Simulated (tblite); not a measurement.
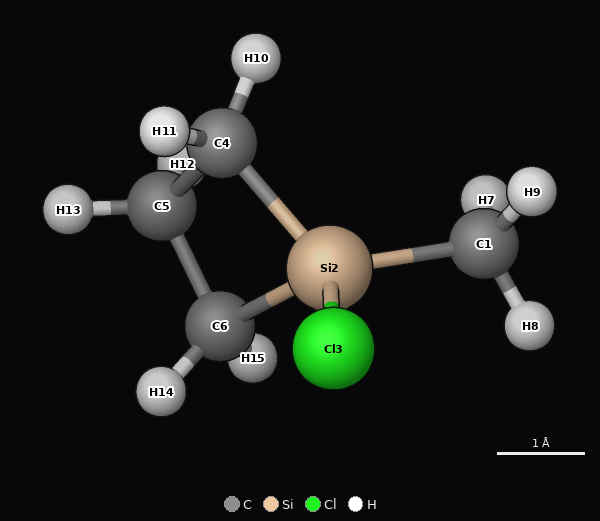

*The starting structure (ball-and-stick view, seen at a tilt; atoms are numbered from 1 in the order of the input).*

# C₄H₉ClSi: molecular dynamics (part 1 of 2)

C₄H₉ClSi, SMILES C[Si]1(Cl)CCC1, computed with GFN2-xTB Langevin dynamics, gas phase (tblite 0.8.0).

Input
```
{"job": {"dt": 1.5, "steps": 5000, "equilibration": 400, "friction": 0.005, "h_mass": 4.0, "temperature": 300, "xc": "GFN2-xTB", "basis": "xTB", "kind": "md"}, "charge": 0, "multiplicity": 1}
C      2.149372     0.298528    -0.306836
Si     0.595597     0.144238     0.774452
Cl     1.120145     0.377927     2.725129
C     -0.983332     1.058865     0.193183
C     -1.628085    -0.277859    -0.232194
C     -0.623081    -1.278783     0.377331
H      1.910506     0.195722    -1.360097
H      2.876188    -0.466911    -0.051795
H      2.625892     1.263758    -0.163988
H     -0.891353     1.775820    -0.618405
H     -1.540938     1.544207     0.991131
H     -1.658271    -0.368309    -1.316385
H     -2.640216    -0.403845     0.147126
H     -1.028972    -1.781170     1.252607
H     -0.301106    -2.050229    -0.317262
```

The first line tells a small driver script what to run in tblite; the rest is the geometry in Å.

Launched with:
```bash
OMP_NUM_THREADS=1 python <driver script> task.json out
```

The program's output
```
t/fs     T/K   E - E0/eV
     0.0    357.8     0.0000
   337.5    341.3     0.3559
   675.0    276.2     0.4689
  1012.5    394.3     0.7299
  1350.0    324.9     0.5542
  1687.5    310.1     0.5585
  2025.0    308.4     0.5549
  2362.5    229.7     0.6699
  2700.0    201.2     0.5106
  3037.5    216.3     0.5496
  3375.0    293.7     0.5391
  3712.5    319.0     0.6807
  4050.0    487.1     0.5919
  4387.5    345.0     0.6286
  4725.0    236.4     0.7570
  5062.5    284.3     0.4467
  5400.0    291.3     0.4252
  5737.5    388.1     0.4211
  6075.0    313.6     0.4330
  6412.5    211.9     0.5610
  6750.0    312.8     0.4707
  7087.5    295.5     0.3581
  7425.0    185.0     0.6146
  7762.5    350.4     0.5062
  8100.0    342.6     0.4276
```

Trajectory as extended XYZ (Å, eV, eV/Å), 25 frames, from step=0 to step=5400
```
15
Properties=species:S:1:pos:R:3:forces:R:3 step=0 time_fs=0.0 energy=-529.04718 temperature=357.8
C     2.1494    0.2985   -0.3068   -0.0010   0.0000   0.0000
Si    0.5956    0.1442    0.7745    0.0020  -0.0020   0.0020
Cl    1.1201    0.3779    2.7251   -0.0010   0.0000  -0.0020
C    -0.9833    1.0589    0.1932    0.0010  -0.0010   0.0010
C    -1.6281   -0.2779   -0.2322    0.0010   0.0000   0.0010
C    -0.6231   -1.2788    0.3773    0.0020   0.0020   0.0010
H     1.9105    0.1957   -1.3601    0.0000  -0.0010   0.0000
H     2.8762   -0.4669   -0.0518    0.0000   0.0020   0.0000
H     2.6259    1.2638   -0.1640    0.0010  -0.0010   0.0000
H    -0.8914    1.7758   -0.6184    0.0000   0.0010  -0.0020
H    -1.5409    1.5442    0.9911   -0.0030   0.0020   0.0000
H    -1.6583   -0.3683   -1.3164    0.0000   0.0020  -0.0020
H    -2.6402   -0.4038    0.1471   -0.0010  -0.0010   0.0000
H    -1.0290   -1.7812    1.2526    0.0010  -0.0020   0.0010
H    -0.3011   -2.0502   -0.3173   -0.0010  -0.0010  -0.0010
15
Properties=species:S:1:pos:R:3:forces:R:3 step=225 time_fs=337.5 energy=-528.69127 temperature=341.3
C     1.0853    0.7282   -0.4983   -1.2390   0.0650   0.1850
Si    0.0597    0.4448    1.1258    1.1620  -0.2210  -0.0090
Cl    1.1328    0.8780    2.8913   -0.4590  -0.2350  -0.8580
C    -1.6919    1.0869    1.0201   -0.6730   1.5060  -1.9880
C    -2.2698   -0.2899    0.7058    0.3560   0.3630   0.8140
C    -1.0243   -1.1234    0.9478   -0.0520  -1.1020   1.6840
H     0.5625    0.3291   -1.3973    0.3540   0.3420   0.7700
H     2.0251    0.2366   -0.4065    0.6570  -0.1330  -0.0930
H     1.2169    1.8018   -0.6178    0.2040  -0.1760  -0.1730
H    -1.9173    1.7630    0.1559    0.3960  -0.2070   0.5990
H    -2.0776    1.6121    1.8608   -0.4630   0.0130   0.7780
H    -2.5962   -0.4283   -0.2868   -0.3860   0.2720  -1.2050
H    -3.0978   -0.4911    1.3457   -0.5490  -0.4830   0.5690
H    -1.1983   -1.7314    1.8871    0.5980   0.3850  -1.0660
H    -0.7874   -1.7725    0.1217    0.0930  -0.3880  -0.0070
15
Properties=species:S:1:pos:R:3:forces:R:3 step=450 time_fs=675.0 energy=-528.57832 temperature=276.2
C     1.2347    0.9475   -0.0090    0.7630  -0.9410  -0.5630
Si    0.3238    0.3680    1.5733   -0.6610  -0.1450  -0.9740
Cl    1.0488    1.0756    3.2518    0.6890   0.4690   1.0030
C    -1.5642    0.6358    1.4040    0.7540  -0.5930   0.7070
C    -1.6785   -0.8311    1.0705   -1.2250  -1.6280   0.3380
C    -0.3688   -1.4200    1.6698   -0.2440   0.4430  -1.1060
H     0.8131    0.6407   -1.0042   -0.0620   0.5270   1.1680
H     2.2168    0.4184   -0.0152   -0.4050   0.6670   0.0970
H     1.4061    2.0294    0.0318   -0.0360  -0.4550  -0.2050
H    -1.8788    1.1681    0.5514   -0.6210   1.1830  -0.3480
H    -2.0923    0.8432    2.3233   -0.1250   0.5260  -0.0460
H    -1.7954   -0.8745    0.0047    0.7510  -0.5210  -0.7370
H    -2.6120   -1.3479    1.3924    0.5230   0.3250   0.4420
H    -0.5154   -1.8187    2.6601   -0.1130   0.0830   0.3060
H     0.0737   -2.2159    1.0749    0.0110   0.0590  -0.0830
15
Properties=species:S:1:pos:R:3:forces:R:3 step=675 time_fs=1012.5 energy=-528.31725 temperature=394.3
C     2.1579    0.9965    0.1470   -1.2140  -0.0950  -0.2270
Si    0.9790   -0.1954    1.1087    0.5580   0.7850   1.1990
Cl    1.3871    0.5269    3.1478   -0.1990  -0.4540  -0.9800
C    -0.8941   -0.1117    0.8707    0.7530  -0.5950  -0.9870
C    -1.0156   -1.4144    1.6841   -0.3480   0.0270   0.1670
C     0.4081   -2.0418    1.3998   -0.9580   1.0690   1.5560
H     2.4711    0.4822   -0.7649    0.0380   0.6100   0.0960
H     2.9844    1.1383    0.8067    0.6250   0.2570   0.0120
H     1.6713    2.0066   -0.0554    0.6430  -1.5010   0.0990
H    -1.1265   -0.1887   -0.2225   -0.1090  -0.4250   0.9320
H    -1.4370    0.7162    1.2187   -0.6660   0.9240   0.6190
H    -1.9159   -1.9537    1.3824    0.3750  -0.5320  -0.0970
H    -1.1546   -1.2103    2.7748    0.3290   0.0600  -0.8720
H     0.7969   -2.6051    2.2691   -0.0480   0.4120  -0.4840
H     0.3238   -2.7033    0.5850    0.2230  -0.5420  -1.0320
15
Properties=species:S:1:pos:R:3:forces:R:3 step=900 time_fs=1350.0 energy=-528.49297 temperature=324.9
C     2.4119   -0.1878   -0.2276   -0.3090  -1.2210  -0.4000
Si    0.9707   -0.4355    0.9656    0.6990   0.4460   1.6200
Cl    1.4405    0.7765    2.6617   -0.3720  -0.4590  -0.7970
C    -0.7977   -0.7773    0.3395    0.4900  -0.3130   0.4960
C    -0.5556   -2.2798    0.5022    0.6260  -0.2190  -0.0160
C     0.7086   -2.2605    1.4016   -0.4470  -0.7880   0.7140
H     2.3170   -0.9540   -1.0331    0.0260   0.9650   0.2550
H     3.3686   -0.4093    0.2348   -0.0480   0.3130   0.1470
H     2.3647    0.8219   -0.5747    0.3680   0.2790  -0.5620
H    -0.8061   -0.5737   -0.6809   -0.1690   0.5590  -1.9290
H    -1.7352   -0.4112    0.6933   -0.2580   0.3170   0.8390
H    -0.3512   -2.6707   -0.4795    0.2470  -0.4530  -0.3260
H    -1.3648   -2.8466    0.9133   -0.5010  -0.1980   0.3310
H     0.2857   -2.2587    2.4256    0.5300  -0.2950  -0.2330
H     1.4494   -3.1121    1.3336   -0.8820   1.0670  -0.1380
15
Properties=species:S:1:pos:R:3:forces:R:3 step=1125 time_fs=1687.5 energy=-528.48868 temperature=310.1
C     1.8327   -0.8323   -1.3116    0.5330   1.1740   1.4540
Si    0.8193   -0.8999    0.3431   -0.6810  -1.7600  -1.0450
Cl    0.4538    0.8112    1.3120    0.2910   0.3590   0.2020
C    -0.8782   -1.8013    0.0275    1.1620  -0.3810  -0.9780
C    -0.5063   -2.9854    0.9289    0.3950  -0.2500   0.1620
C     0.9832   -2.6039    1.3153   -0.5970   0.0090  -1.1920
H     2.1174   -1.7366   -1.7690   -0.5640  -1.1740  -0.4980
H     2.8097   -0.4203   -1.0991    0.3940   0.4420   0.3970
H     1.4154   -0.1224   -1.9947   -0.5040  -0.0010  -0.4780
H    -0.9733   -2.1125   -1.0151    0.5030  -0.3130  -0.1790
H    -1.8330   -1.3674    0.1319   -0.9250   0.7310   1.0660
H    -0.6364   -3.9523    0.4348    0.5340   0.1230  -0.2520
H    -1.1826   -3.0874    1.7776    0.2750   0.4410   0.3470
H     1.0819   -2.4256    2.3518   -0.0310   0.0390   1.1700
H     1.7789   -3.3425    1.0637   -0.7830   0.5590  -0.1750
15
Properties=species:S:1:pos:R:3:forces:R:3 step=1350 time_fs=2025.0 energy=-528.49224 temperature=308.4
C     2.7506   -0.9612   -0.1959    0.5150   1.4570  -0.5240
Si    0.8465   -1.1698   -0.2009    0.2390  -0.9280   0.9790
Cl    0.1778    0.7446   -0.1676   -0.2780   0.0860  -0.2260
C    -0.3082   -2.6116   -0.8654    2.3430  -0.5680   1.1170
C    -0.3777   -3.2768    0.5582    1.5000   0.4030  -0.8080
C     0.3585   -2.1791    1.3980   -0.9670  -0.0760  -0.1270
H     3.2085   -1.5143    0.5882    0.2750  -1.0630   0.1480
H     2.9861    0.0629    0.1576   -0.4400  -0.1440  -0.3720
H     3.3301   -1.0338   -1.1380   -0.6040  -0.3870   0.5570
H    -0.0047   -3.2956   -1.6559    0.3270   0.0270   0.1270
H    -1.1455   -2.1393   -1.2213   -2.4280   0.7750  -0.4110
H     0.2708   -4.1713    0.5605   -0.4040   0.2510  -0.1330
H    -1.3578   -3.5773    0.8669   -0.4670   0.1700   0.2140
H    -0.3054   -1.7411    2.1598    0.1120   0.1450  -0.4930
H     1.1751   -2.5869    1.9764    0.2780  -0.1490  -0.0490
15
Properties=species:S:1:pos:R:3:forces:R:3 step=1575 time_fs=2362.5 energy=-528.37730 temperature=229.7
C     2.4269    0.0618   -0.5426   -0.6890   2.0680  -0.2050
Si    0.5745   -0.3766   -0.1825    0.2620   0.6890  -0.9430
Cl   -0.6433    1.0572   -1.0431    0.2220   0.0840   0.2990
C    -0.0579   -1.9855   -0.9422   -0.2590  -1.3920  -0.0140
C    -0.4390   -2.5354    0.4478    1.6930  -1.2780   0.6220
C    -0.2267   -1.2678    1.3392   -1.0420  -0.2420  -0.8650
H     2.6613    1.1391   -0.2950   -0.4220  -1.0740   0.2630
H     2.8218    0.0346   -1.5728   -0.5650  -0.7740   0.5410
H     2.9151   -0.5683    0.1457    1.2120  -0.5230   0.2970
H     0.4764   -2.7615   -1.5768   -0.5760   1.2630   0.6460
H    -1.0124   -1.7261   -1.3706   -0.1370  -0.1370  -0.8680
H     0.3671   -3.2863    0.7306   -0.8910   0.6400  -0.1090
H    -1.3886   -3.0964    0.4803    0.2790   0.6790   0.1870
H    -1.1870   -0.9020    1.7339    0.3200   0.2090  -0.3800
H     0.3758   -1.4480    2.1967    0.5910  -0.2110   0.5280
15
Properties=species:S:1:pos:R:3:forces:R:3 step=1800 time_fs=2700.0 energy=-528.53659 temperature=201.2
C     2.3738    0.4060   -0.7637    0.4830  -1.9590   0.3560
Si    0.5535   -0.1989   -0.8246    1.3240  -0.0720   0.3370
Cl   -0.5581    0.9723   -2.0184   -0.1320   0.1610  -0.0340
C     0.2461   -2.0662   -1.0597   -1.1450  -0.2150  -1.6280
C    -0.4765   -2.1547    0.3449    2.1950  -0.1760  -0.7620
C     0.0182   -0.7760    0.8919   -1.1200  -0.1340   0.7630
H     2.4600    1.4234   -0.9556    0.0660   1.7350   0.0430
H     2.8673   -0.0675   -1.6104    0.1840  -0.1240   0.0050
H     2.9847    0.1237    0.1429   -0.9710   0.3580  -0.9140
H     1.0619   -2.7602   -1.3673   -0.5270   0.4660   0.9060
H    -0.4943   -2.1803   -1.9174    0.5670  -0.1750   0.9700
H    -0.0557   -3.0112    0.9078   -0.7030   0.4530  -0.1440
H    -1.5443   -2.2029    0.1618    0.1160  -0.0820   0.4580
H    -0.8204   -0.2361    1.3484    0.3030  -0.0570   0.1480
H     0.8413   -0.8250    1.6351   -0.6400  -0.1810  -0.5040
15
Properties=species:S:1:pos:R:3:forces:R:3 step=2025 time_fs=3037.5 energy=-528.49756 temperature=216.3
C     2.4824    0.2226    0.0883   -1.7220   1.8100   1.7420
Si    0.6592   -0.2240   -0.2472    0.2800   0.2570  -0.8660
Cl    0.0149    1.1415   -1.6374   -0.0600  -0.1450   0.1330
C     0.1257   -2.0378   -0.4890   -1.3020   0.4830   0.5280
C    -0.3830   -2.1281    0.9863    0.0580   1.5330  -1.1920
C    -0.3663   -0.6198    1.2997   -1.2210   1.8540   0.4470
H     2.4019    1.2069    0.7049    0.3930  -1.6250  -0.7060
H     3.1188    0.4601   -0.7067    0.5960  -0.0020  -1.1690
H     2.8691   -0.5576    0.6933    0.6740  -0.3200   0.5410
H     0.7887   -2.8030   -0.7898    0.6610  -0.6770  -0.2430
H    -0.7631   -2.0771   -1.1129    0.0910  -0.0830  -0.3930
H     0.2815   -2.7142    1.5220    1.2220  -0.8540   1.3500
H    -1.3703   -2.5115    1.0829   -0.6780  -0.4610  -0.0110
H    -1.4420   -0.2092    1.2345    1.4970  -0.5370   0.1570
H     0.0704   -0.1264    2.2072   -0.4890  -1.2340  -0.3180
15
Properties=species:S:1:pos:R:3:forces:R:3 step=2250 time_fs=3375.0 energy=-528.50811 temperature=293.7
C     2.2627    0.2964   -0.2992    0.0240  -1.1630  -1.0490
Si    0.4740   -0.3441   -0.1723   -0.9490   0.5610  -0.0420
Cl   -0.4928    0.8324   -1.5538   -0.1370   0.0040   0.1210
C     0.0702   -2.1726   -0.4356    1.5630  -1.3970   0.6130
C    -0.2484   -2.3977    1.0829    0.6380  -0.8860  -0.2230
C    -0.4594   -0.9206    1.4356    1.0910  -0.0400   0.2500
H     2.7780    0.3202    0.6363    0.4310  -0.5170   0.3720
H     2.4238    1.2815   -0.7179   -0.4320  -0.0050  -0.2690
H     2.6704   -0.4774   -1.0328    0.2220   1.1450   1.1130
H     0.8261   -2.8517   -0.8957   -0.0440   0.3650   0.7080
H    -0.7505   -2.3825   -1.0440   -1.6620   0.0750  -0.7930
H     0.6162   -2.9236    1.5858   -0.5970   0.9590  -0.3880
H    -1.1136   -3.0347    1.3573    0.2560   0.4000  -0.6330
H    -1.4989   -0.7311    1.5882   -0.5820   0.4260  -0.2780
H     0.0383   -0.6240    2.3431    0.1770   0.0750   0.5000
15
Properties=species:S:1:pos:R:3:forces:R:3 step=2475 time_fs=3712.5 energy=-528.36647 temperature=319.0
C     1.9311   -0.1214   -0.6461   -0.8380  -0.5820  -0.2950
Si    0.0382   -0.2643   -0.8877   -1.0650   0.6340  -1.1450
Cl   -0.9080    1.0731   -2.2540    0.6200  -0.4560   0.5550
C    -0.7058   -2.0229   -1.0356   -0.4970   0.5690  -1.1540
C    -0.9385   -2.0162    0.4575   -3.1400  -0.0100  -0.2130
C    -0.9812   -0.5102    0.6964   -0.1090   0.2480   0.3420
H     2.3905    0.3363   -1.4869    0.1470   1.4690  -0.3660
H     2.4243   -1.0835   -0.7921   -0.2570  -0.2690   1.2080
H     2.0404    0.3990    0.3102    0.7560  -0.3970  -0.4940
H    -0.0668   -2.7516   -1.4550    0.6940  -1.0670  -0.0620
H    -1.6450   -2.1001   -1.6430    0.6380   0.2780   0.7120
H    -0.1767   -2.4051    1.0414    1.3690  -1.1570   0.7340
H    -1.9339   -2.4904    0.7304    1.1690   0.2240  -0.1380
H    -1.9956   -0.1532    0.8566    0.0360   0.2480  -0.5780
H    -0.4633   -0.2418    1.5856    0.4770   0.2690   0.8940
15
Properties=species:S:1:pos:R:3:forces:R:3 step=2700 time_fs=4050.0 energy=-528.45525 temperature=487.1
C     1.1025    0.3317   -1.1384   -1.5940   0.5090  -0.7750
Si   -0.6215   -0.4264   -1.7263    1.6040   2.2000  -0.1640
Cl   -1.0963    0.9411   -3.2327   -0.0260  -0.5880   0.2450
C    -1.0000   -2.2615   -1.8031    1.2240  -1.5150   0.5730
C    -2.1617   -2.0874   -0.7277    1.2240  -0.4790  -1.9380
C    -1.9283   -0.6142   -0.4114   -1.8260   0.0890   1.6060
H     1.0796    1.4376   -1.0698   -0.0760  -0.6780  -0.5390
H     1.8227   -0.0097   -1.8531    0.5540   0.1520  -0.0900
H     1.3488    0.0356   -0.1627    0.4220  -0.7630   1.0540
H    -0.1174   -2.9603   -1.5378   -1.3240   1.0430   0.1830
H    -1.2495   -2.6419   -2.7815   -0.6970  -0.1040  -0.1650
H    -2.0707   -2.7232    0.1230    0.0290  -0.5600   0.3330
H    -3.0968   -2.2480   -1.2637   -0.0440  -0.1100   0.3480
H    -2.9228   -0.1564   -0.6060    0.8930   0.4970   0.5260
H    -1.6400   -0.5067    0.6740   -0.3640   0.3080  -1.1970
```

Timing: the tblite run behind this (15 atoms in its input) took 34 s on one thread of Intel Xeon Platinum 8581C, with a peak memory of 0.52 GiB. The host was shared with other jobs, which can slow a run.
